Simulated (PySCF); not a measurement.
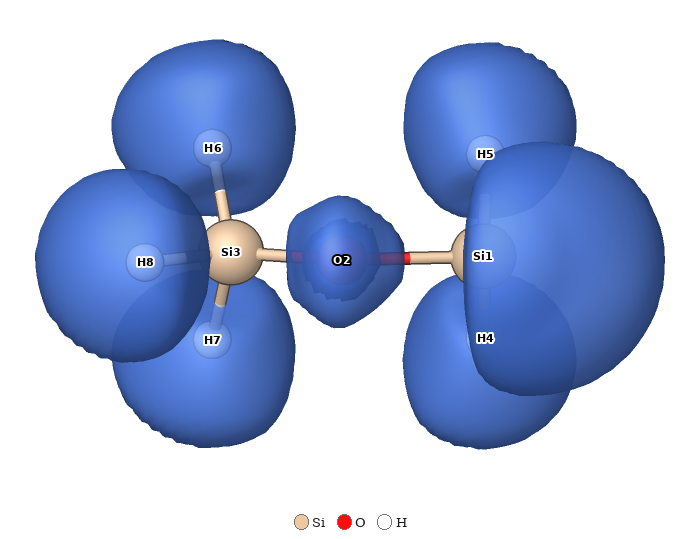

Figure. H5OSi2 (charge −1). Isosurface of the ELF at 0.8 (blue), seen across its widest extent. Core shells and regions of very low density are left out.

Geometry: GFN2-xTB.

Method: PySCF, PBE0/pcSseg-1, SCF density, gas phase, non-relativistic.

```xyz
8

Si    1.7805   -0.5842    0.7322
O     0.0410   -0.2901    0.8424
Si   -1.1221    0.2375   -0.0524
H     1.7969   -1.3602   -0.5591
H     2.1999    0.7516    0.1757
H    -0.9616    1.6340   -0.5207
H    -1.3814   -0.5659   -1.2700
H    -2.3442    0.1867    0.7827
```

> Identify the bonds, lone pairs and shells in this picture.

The surface consists of five regions around hydrogen nuclei, one lobe on Si, pointing away from the bonds (lone pairs) and one region wrapped around O (its lone pairs, merged into a ring or cap).

Values along some short contacts:
Si–O (1.56 Å): the ELF peaks at about 0.85 between the atoms, as expected for a polar covalent bond. Si–H (1.48 Å): the ELF climbs to about 1 towards the hydrogen, as it does in any bond to H.

Cost: the PBE0/pcSseg-1 NMR shielding run behind this (8 atoms in its input) took 24 s on one thread of Intel Xeon at 2.5 GHz, with a peak memory of 0.39 GiB. The host was shared, so the time is rough.
